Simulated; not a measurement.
# Molecular dynamics of C$_{2}$H$_{8}$AlN (part 1 of 3)

The run: molecular dynamics of C$_{2}$H$_{8}$AlN. Method and program: UKS BLYP/def2-SVP.

It belongs to a series of runs on one base structure; here: dynamics from the highest image of the converged band.

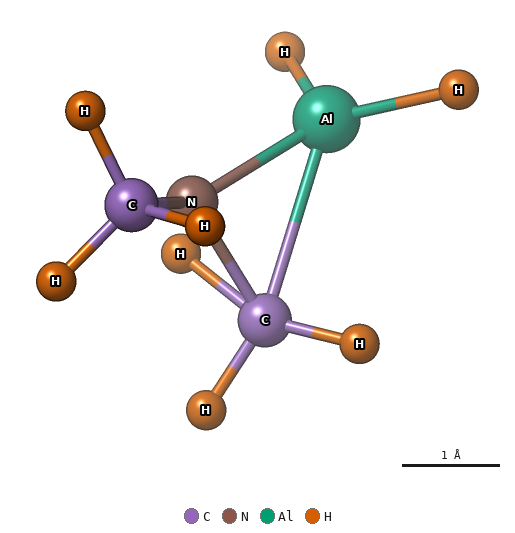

Fig. 1: The structure as given in the input (ball-and-stick view, seen at a tilt). Sticks mark near contacts. Bond lengths as drawn: Al–C 2.22 Å, Al–H 1.59 to 1.60 Å, Al–N 1.90 Å, C–H 1.11 to 1.30 Å and C–N 1.47 to 1.54 Å.

## The input
```yaml
crystal:
  periodic: [false, false, false]
  atoms:
    - { symbol: C, position_ang: [-0.445603, 1.555896, -0.236632] }
    - { symbol: "N", position_ang: [-0.361995, 0.143646, 0.146736] }
    - { symbol: C, position_ang: [0.931132, -0.423512, 0.751609] }
    - { symbol: Al, position_ang: [-0.382278, -1.609294, -0.594358] }
    - { symbol: H, position_ang: [-1.440836, 1.779966, -0.672183] }
    - { symbol: H, position_ang: [-0.291606, 2.220067, 0.64126] }
    - { symbol: H, position_ang: [0.340358, 1.801822, -0.989472] }
    - { symbol: H, position_ang: [-0.260072, -0.627723, 1.219556] }
    - { symbol: H, position_ang: [1.275798, 0.093369, 1.673331] }
    - { symbol: H, position_ang: [1.807716, -0.536032, 0.063313] }
    - { symbol: H, position_ang: [0.359347, -1.843301, -1.987513] }
    - { symbol: H, position_ang: [-1.455061, -2.610204, 0.018352] }
magnetization:
  spin_polarized: true
basis:
  gaussian: { orbitals: def2-SVP }
hamiltonian:
  xc: blyp
md:
  timestep: 0.5
  n_steps: 200
  ensemble: nve
  temperature: 300.0
  initial_velocities: maxwell_boltzmann
  seed: 7987
```

Machine: 2 threads of Intel Xeon (Sapphire Rapids), 16 GiB of memory available, shared host.

Run as:
```bash
dft run input.yaml --threads 2 --pin off --max-ram 3072MiB --backend cpu --events-out ev --progress --plain --runs-dir out
```

## What the program printed
```
Engine: dft, x86_64-unknown-linux-gnu
Functional definition: BLYP
  parameter beta = 0.0042
  parameter a = 0.04918
  parameter b = 0.132
  parameter c = 0.2533
  parameter d = 0.349
  exchange = b88_x(beta = beta)
  correlation = lyp_c(a = a, b = b, c = c, d = d)
1145 factors; their error is unknown
mean field evaluation 1: about -10270.0665 eV, gradient 4.6e1 eV
mean field evaluation 2: about -10220.9769 eV, gradient 1.0e2 eV
mean field evaluation 4: about -10280.5866 eV, gradient 1.2e1 eV
mean field evaluation 8: about -10281.2736 eV, gradient 1.8e-1 eV
mean field evaluation 16: about -10281.2147 eV, gradient 1.1e-4 eV
mean field -10281.21473287 eV, -377.8276725755 hartree, gradient 2.2e-5 eV, S^2 0.000000; 0 other end points of the search recorded, 0 dependent functions left out
the calculation of the forces begins
reference -10281.21507875 eV, -377.8276852860 hartree; 20, 20 occupied and 80, 80 virtual orbitals, 1145 factors
md step     0: t =     0.00 fs  T =   300.0 K  F+E_penalty+E_count = -10281.21473287 eV  E_kin = 0.387780 eV  conserved = -10280.82695288 eV  (30 SCF iters)
these checks for a lower state are left out or cut short: starts, cluster_reference, orbital_swaps, neighbouring_geometries, increment
1145 factors; their error is unknown
mean field -10281.19979822 eV, -377.8271237369 hartree, gradient 1.0e-5 eV, S^2 0.000000; 0 other end points of the search recorded, 0 dependent functions left out
the calculation of the forces begins
reference -10281.20014397 eV, -377.8271364432 hartree; 20, 20 occupied and 80, 80 virtual orbitals, 1145 factors
md step     1: t =     0.50 fs  T =   288.8 K  F+E_penalty+E_count = -10281.19979822 eV  E_kin = 0.373266 eV  conserved = -10280.82653243 eV  (34 SCF iters)
[... from here on the SCF iterations and repeated set-up lines of each step are left out, up to the last step ...]
md step     2: t =     1.00 fs  T =   258.3 K  F+E_penalty+E_count = -10281.15962274 eV  E_kin = 0.333827 eV  conserved = -10280.82579551 eV  (34 SCF iters)
md step     3: t =     1.50 fs  T =   216.9 K  F+E_penalty+E_count = -10281.10528174 eV  E_kin = 0.280329 eV  conserved = -10280.82495298 eV  (35 SCF iters)
md step     4: t =     2.00 fs  T =   174.5 K  F+E_penalty+E_count = -10281.04977121 eV  E_kin = 0.225578 eV  conserved = -10280.82419342 eV  (34 SCF iters)
md step     5: t =     2.50 fs  T =   140.3 K  F+E_penalty+E_count = -10281.00496296 eV  E_kin = 0.181301 eV  conserved = -10280.82366165 eV  (34 SCF iters)
md step     6: t =     3.00 fs  T =   120.5 K  F+E_penalty+E_count = -10280.97925022 eV  E_kin = 0.155814 eV  conserved = -10280.82343650 eV  (34 SCF iters)
md step     7: t =     3.50 fs  T =   118.2 K  F+E_penalty+E_count = -10280.97624227 eV  E_kin = 0.152722 eV  conserved = -10280.82351978 eV  (34 SCF iters)
md step     8: t =     4.00 fs  T =   132.2 K  F+E_penalty+E_count = -10280.99467937 eV  E_kin = 0.170830 eV  conserved = -10280.82384967 eV  (34 SCF iters)
md step     9: t =     4.50 fs  T =   158.6 K  F+E_penalty+E_count = -10281.02937628 eV  E_kin = 0.205045 eV  conserved = -10280.82433164 eV  (35 SCF iters)
md step    10: t =     5.00 fs  T =   191.8 K  F+E_penalty+E_count = -10281.07274306 eV  E_kin = 0.247881 eV  conserved = -10280.82486230 eV  (35 SCF iters)
md step    11: t =     5.50 fs  T =   225.3 K  F+E_penalty+E_count = -10281.11651790 eV  E_kin = 0.291188 eV  conserved = -10280.82533036 eV  (34 SCF iters)
md step    12: t =     6.00 fs  T =   253.8 K  F+E_penalty+E_count = -10281.15366686 eV  E_kin = 0.328067 eV  conserved = -10280.82559983 eV  (34 SCF iters)
md step    13: t =     6.50 fs  T =   274.7 K  F+E_penalty+E_count = -10281.18062698 eV  E_kin = 0.355120 eV  conserved = -10280.82550697 eV  (33 SCF iters)
md step    14: t =     7.00 fs  T =   290.1 K  F+E_penalty+E_count = -10281.19985134 eV  E_kin = 0.374943 eV  conserved = -10280.82490788 eV  (32 SCF iters)
md step    15: t =     7.50 fs  T =   308.0 K  F+E_penalty+E_count = -10281.22185984 eV  E_kin = 0.398064 eV  conserved = -10280.82379586 eV  (32 SCF iters)
md step    16: t =     8.00 fs  T =   342.4 K  F+E_penalty+E_count = -10281.26504059 eV  E_kin = 0.442597 eV  conserved = -10280.82244340 eV  (31 SCF iters)
md step    17: t =     8.50 fs  T =   409.9 K  F+E_penalty+E_count = -10281.35128848 eV  E_kin = 0.529868 eV  conserved = -10280.82142032 eV  (31 SCF iters)
md step    18: t =     9.00 fs  T =   523.1 K  F+E_penalty+E_count = -10281.49747190 eV  E_kin = 0.676108 eV  conserved = -10280.82136390 eV  (31 SCF iters)
md step    19: t =     9.50 fs  T =   683.6 K  F+E_penalty+E_count = -10281.70624861 eV  E_kin = 0.883668 eV  conserved = -10280.82258082 eV  (30 SCF iters)
md step    20: t =    10.00 fs  T =   879.7 K  F+E_penalty+E_count = -10281.96191070 eV  E_kin = 1.137150 eV  conserved = -10280.82476066 eV  (31 SCF iters)
md step    21: t =    10.50 fs  T =  1089.4 K  F+E_penalty+E_count = -10282.23512404 eV  E_kin = 1.408124 eV  conserved = -10280.82700041 eV  (31 SCF iters)
md step    22: t =    11.00 fs  T =  1290.0 K  F+E_penalty+E_count = -10282.49571328 eV  E_kin = 1.667454 eV  conserved = -10280.82825909 eV  (31 SCF iters)
md step    23: t =    11.50 fs  T =  1468.4 K  F+E_penalty+E_count = -10282.72644585 eV  E_kin = 1.898109 eV  conserved = -10280.82833708 eV  (31 SCF iters)
md step    24: t =    12.00 fs  T =  1621.8 K  F+E_penalty+E_count = -10282.92488981 eV  E_kin = 2.096388 eV  conserved = -10280.82850155 eV  (31 SCF iters)
md step    25: t =    12.50 fs  T =  1746.3 K  F+E_penalty+E_count = -10283.08728225 eV  E_kin = 2.257254 eV  conserved = -10280.83002825 eV  (31 SCF iters)
md step    26: t =    13.00 fs  T =  1827.0 K  F+E_penalty+E_count = -10283.19374741 eV  E_kin = 2.361636 eV  conserved = -10280.83211115 eV  (31 SCF iters)
md step    27: t =    13.50 fs  T =  1846.0 K  F+E_penalty+E_count = -10283.21896019 eV  E_kin = 2.386093 eV  conserved = -10280.83286694 eV  (30 SCF iters)
md step    28: t =    14.00 fs  T =  1797.8 K  F+E_penalty+E_count = -10283.15561234 eV  E_kin = 2.323877 eV  conserved = -10280.83173524 eV  (31 SCF iters)
md step    29: t =    14.50 fs  T =  1695.6 K  F+E_penalty+E_count = -10283.02138318 eV  E_kin = 2.191736 eV  conserved = -10280.82964736 eV  (31 SCF iters)
md step    30: t =    15.00 fs  T =  1562.0 K  F+E_penalty+E_count = -10282.84667235 eV  E_kin = 2.018993 eV  conserved = -10280.82767897 eV  (31 SCF iters)
md step    31: t =    15.50 fs  T =  1418.5 K  F+E_penalty+E_count = -10282.65986531 eV  E_kin = 1.833540 eV  conserved = -10280.82632526 eV  (31 SCF iters)
md step    32: t =    16.00 fs  T =  1280.1 K  F+E_penalty+E_count = -10282.48030965 eV  E_kin = 1.654721 eV  conserved = -10280.82558881 eV  (32 SCF iters)
md step    33: t =    16.50 fs  T =  1155.1 K  F+E_penalty+E_count = -10282.31831885 eV  E_kin = 1.493047 eV  conserved = -10280.82527224 eV  (32 SCF iters)
md step    34: t =    17.00 fs  T =  1046.8 K  F+E_penalty+E_count = -10282.17819654 eV  E_kin = 1.353041 eV  conserved = -10280.82515561 eV  (31 SCF iters)
md step    35: t =    17.50 fs  T =   956.7 K  F+E_penalty+E_count = -10282.06167808 eV  E_kin = 1.236640 eV  conserved = -10280.82503764 eV  (32 SCF iters)
md step    36: t =    18.00 fs  T =   886.8 K  F+E_penalty+E_count = -10281.97105408 eV  E_kin = 1.146314 eV  conserved = -10280.82474005 eV  (32 SCF iters)
md step    37: t =    18.50 fs  T =   841.4 K  F+E_penalty+E_count = -10281.91179821 eV  E_kin = 1.087639 eV  conserved = -10280.82415935 eV  (32 SCF iters)
md step    38: t =    19.00 fs  T =   828.2 K  F+E_penalty+E_count = -10281.89386697 eV  E_kin = 1.070473 eV  conserved = -10280.82339384 eV  (32 SCF iters)
md step    39: t =    19.50 fs  T =   856.4 K  F+E_penalty+E_count = -10281.92982162 eV  E_kin = 1.106933 eV  conserved = -10280.82288843 eV  (32 SCF iters)
md step    40: t =    20.00 fs  T =   931.8 K  F+E_penalty+E_count = -10282.02789895 eV  E_kin = 1.204467 eV  conserved = -10280.82343219 eV  (31 SCF iters)
md step    41: t =    20.50 fs  T =  1048.0 K  F+E_penalty+E_count = -10282.18050496 eV  E_kin = 1.354653 eV  conserved = -10280.82585206 eV  (30 SCF iters)
md step    42: t =    21.00 fs  T =  1178.1 K  F+E_penalty+E_count = -10282.35315744 eV  E_kin = 1.522803 eV  conserved = -10280.83035400 eV  (31 SCF iters)
md step    43: t =    21.50 fs  T =  1275.5 K  F+E_penalty+E_count = -10282.48421006 eV  E_kin = 1.648769 eV  conserved = -10280.83544095 eV  (31 SCF iters)
md step    44: t =    22.00 fs  T =  1295.3 K  F+E_penalty+E_count = -10282.51106853 eV  E_kin = 1.674285 eV  conserved = -10280.83678347 eV  (31 SCF iters)
md step    45: t =    22.50 fs  T =  1241.3 K  F+E_penalty+E_count = -10282.43401668 eV  E_kin = 1.604478 eV  conserved = -10280.82953895 eV  (31 SCF iters)
md step    46: t =    23.00 fs  T =  1202.4 K  F+E_penalty+E_count = -10282.37267713 eV  E_kin = 1.554202 eV  conserved = -10280.81847536 eV  (31 SCF iters)
md step    47: t =    23.50 fs  T =  1287.2 K  F+E_penalty+E_count = -10282.48289593 eV  E_kin = 1.663846 eV  conserved = -10280.81905015 eV  (31 SCF iters)
md step    48: t =    24.00 fs  T =  1487.3 K  F+E_penalty+E_count = -10282.75417855 eV  E_kin = 1.922432 eV  conserved = -10280.83174633 eV  (31 SCF iters)
md step    49: t =    24.50 fs  T =  1675.7 K  F+E_penalty+E_count = -10283.00646948 eV  E_kin = 2.165957 eV  conserved = -10280.84051199 eV  (31 SCF iters)
md step    50: t =    25.00 fs  T =  1748.5 K  F+E_penalty+E_count = -10283.09974007 eV  E_kin = 2.260087 eV  conserved = -10280.83965295 eV  (31 SCF iters)
md step    51: t =    25.50 fs  T =  1696.0 K  F+E_penalty+E_count = -10283.02657425 eV  E_kin = 2.192204 eV  conserved = -10280.83436975 eV  (31 SCF iters)
md step    52: t =    26.00 fs  T =  1564.2 K  F+E_penalty+E_count = -10282.85134950 eV  E_kin = 2.021908 eV  conserved = -10280.82944120 eV  (31 SCF iters)
md step    53: t =    26.50 fs  T =  1403.9 K  F+E_penalty+E_count = -10282.64101090 eV  E_kin = 1.814639 eV  conserved = -10280.82637197 eV  (31 SCF iters)
md step    54: t =    27.00 fs  T =  1248.7 K  F+E_penalty+E_count = -10282.43898879 eV  E_kin = 1.614063 eV  conserved = -10280.82492536 eV  (32 SCF iters)
md step    55: t =    27.50 fs  T =  1115.2 K  F+E_penalty+E_count = -10282.26598813 eV  E_kin = 1.441522 eV  conserved = -10280.82446623 eV  (31 SCF iters)
md step    56: t =    28.00 fs  T =  1008.7 K  F+E_penalty+E_count = -10282.12836674 eV  E_kin = 1.303895 eV  conserved = -10280.82447148 eV  (32 SCF iters)
md step    57: t =    28.50 fs  T =   929.2 K  F+E_penalty+E_count = -10282.02572189 eV  E_kin = 1.201112 eV  conserved = -10280.82461006 eV  (33 SCF iters)
md step    58: t =    29.00 fs  T =   875.2 K  F+E_penalty+E_count = -10281.95594976 eV  E_kin = 1.131273 eV  conserved = -10280.82467665 eV  (32 SCF iters)
md step    59: t =    29.50 fs  T =   846.3 K  F+E_penalty+E_count = -10281.91845279 eV  E_kin = 1.093920 eV  conserved = -10280.82453315 eV  (33 SCF iters)
md step    60: t =    30.00 fs  T =   844.9 K  F+E_penalty+E_count = -10281.91621538 eV  E_kin = 1.092089 eV  conserved = -10280.82412684 eV  (33 SCF iters)
md step    61: t =    30.50 fs  T =   876.4 K  F+E_penalty+E_count = -10281.95640595 eV  E_kin = 1.132803 eV  conserved = -10280.82360322 eV  (33 SCF iters)
md step    62: t =    31.00 fs  T =   947.2 K  F+E_penalty+E_count = -10282.04786729 eV  E_kin = 1.224403 eV  conserved = -10280.82346456 eV  (33 SCF iters)
md step    63: t =    31.50 fs  T =  1058.9 K  F+E_penalty+E_count = -10282.19338370 eV  E_kin = 1.368751 eV  conserved = -10280.82463295 eV  (32 SCF iters)
md step    64: t =    32.00 fs  T =  1197.7 K  F+E_penalty+E_count = -10282.37631471 eV  E_kin = 1.548103 eV  conserved = -10280.82821138 eV  (31 SCF iters)
md step    65: t =    32.50 fs  T =  1323.9 K  F+E_penalty+E_count = -10282.54595200 eV  E_kin = 1.711258 eV  conserved = -10280.83469438 eV  (31 SCF iters)
md step    66: t =    33.00 fs  T =  1371.4 K  F+E_penalty+E_count = -10282.61474201 eV  E_kin = 1.772667 eV  conserved = -10280.84207515 eV  (31 SCF iters)
md step    67: t =    33.50 fs  T =  1278.4 K  F+E_penalty+E_count = -10282.49564739 eV  E_kin = 1.652494 eV  conserved = -10280.84315310 eV  (31 SCF iters)
md step    68: t =    34.00 fs  T =  1067.5 K  F+E_penalty+E_count = -10282.20921271 eV  E_kin = 1.379892 eV  conserved = -10280.82932076 eV  (30 SCF iters)
md step    69: t =    34.50 fs  T =   905.2 K  F+E_penalty+E_count = -10281.98105304 eV  E_kin = 1.170041 eV  conserved = -10280.81101207 eV  (32 SCF iters)
md step    70: t =    35.00 fs  T =   969.0 K  F+E_penalty+E_count = -10282.06802168 eV  E_kin = 1.252575 eV  conserved = -10280.81544709 eV  (31 SCF iters)
md step    71: t =    35.50 fs  T =  1218.1 K  F+E_penalty+E_count = -10282.40965045 eV  E_kin = 1.574495 eV  conserved = -10280.83515547 eV  (31 SCF iters)
md step    72: t =    36.00 fs  T =  1451.4 K  F+E_penalty+E_count = -10282.72007254 eV  E_kin = 1.876121 eV  conserved = -10280.84395173 eV  (31 SCF iters)
md step    73: t =    36.50 fs  T =  1545.4 K  F+E_penalty+E_count = -10282.83792525 eV  E_kin = 1.997578 eV  conserved = -10280.84034718 eV  (31 SCF iters)
md step    74: t =    37.00 fs  T =  1508.0 K  F+E_penalty+E_count = -10282.78297071 eV  E_kin = 1.949274 eV  conserved = -10280.83369654 eV  (31 SCF iters)
md step    75: t =    37.50 fs  T =  1398.5 K  F+E_penalty+E_count = -10282.63641921 eV  E_kin = 1.807656 eV  conserved = -10280.82876311 eV  (31 SCF iters)
md step    76: t =    38.00 fs  T =  1268.1 K  F+E_penalty+E_count = -10282.46520981 eV  E_kin = 1.639138 eV  conserved = -10280.82607172 eV  (31 SCF iters)
md step    77: t =    38.50 fs  T =  1147.0 K  F+E_penalty+E_count = -10282.30746008 eV  E_kin = 1.482571 eV  conserved = -10280.82488864 eV  (32 SCF iters)
md step    78: t =    39.00 fs  T =  1048.8 K  F+E_penalty+E_count = -10282.18016536 eV  E_kin = 1.355640 eV  conserved = -10280.82452518 eV  (33 SCF iters)
md step    79: t =    39.50 fs  T =   977.8 K  F+E_penalty+E_count = -10282.08845937 eV  E_kin = 1.263898 eV  conserved = -10280.82456110 eV  (32 SCF iters)
md step    80: t =    40.00 fs  T =   933.8 K  F+E_penalty+E_count = -10282.03172200 eV  E_kin = 1.206967 eV  conserved = -10280.82475509 eV  (34 SCF iters)
md step    81: t =    40.50 fs  T =   914.7 K  F+E_penalty+E_count = -10282.00727433 eV  E_kin = 1.182341 eV  conserved = -10280.82493293 eV  (34 SCF iters)
md step    82: t =    41.00 fs  T =   919.2 K  F+E_penalty+E_count = -10282.01309202 eV  E_kin = 1.188152 eV  conserved = -10280.82494005 eV  (34 SCF iters)
md step    83: t =    41.50 fs  T =   948.0 K  F+E_penalty+E_count = -10282.05012021 eV  E_kin = 1.225432 eV  conserved = -10280.82468855 eV  (33 SCF iters)
md step    84: t =    42.00 fs  T =  1005.1 K  F+E_penalty+E_count = -10282.12343665 eV  E_kin = 1.299142 eV  conserved = -10280.82429435 eV  (33 SCF iters)
md step    85: t =    42.50 fs  T =  1095.4 K  F+E_penalty+E_count = -10282.24016174 eV  E_kin = 1.415887 eV  conserved = -10280.82427450 eV  (32 SCF iters)
md step    86: t =    43.00 fs  T =  1219.2 K  F+E_penalty+E_count = -10282.40150090 eV  E_kin = 1.575886 eV  conserved = -10280.82561476 eV  (31 SCF iters)
md step    87: t =    43.50 fs  T =  1360.8 K  F+E_penalty+E_count = -10282.58846011 eV  E_kin = 1.758982 eV  conserved = -10280.82947801 eV  (31 SCF iters)
md step    88: t =    44.00 fs  T =  1477.7 K  F+E_penalty+E_count = -10282.74636116 eV  E_kin = 1.910018 eV  conserved = -10280.83634344 eV  (31 SCF iters)
md step    89: t =    44.50 fs  T =  1499.4 K  F+E_penalty+E_count = -10282.78227360 eV  E_kin = 1.938158 eV  conserved = -10280.84411594 eV  (30 SCF iters)
```

Cost: the BLYP/def2-SVP dynamics run behind this (12 atoms in its input) took 6.7 min (wall time) on 2 threads of Intel Xeon Platinum 8488C (Sapphire Rapids). The machine was shared with other jobs. The program was a development build.
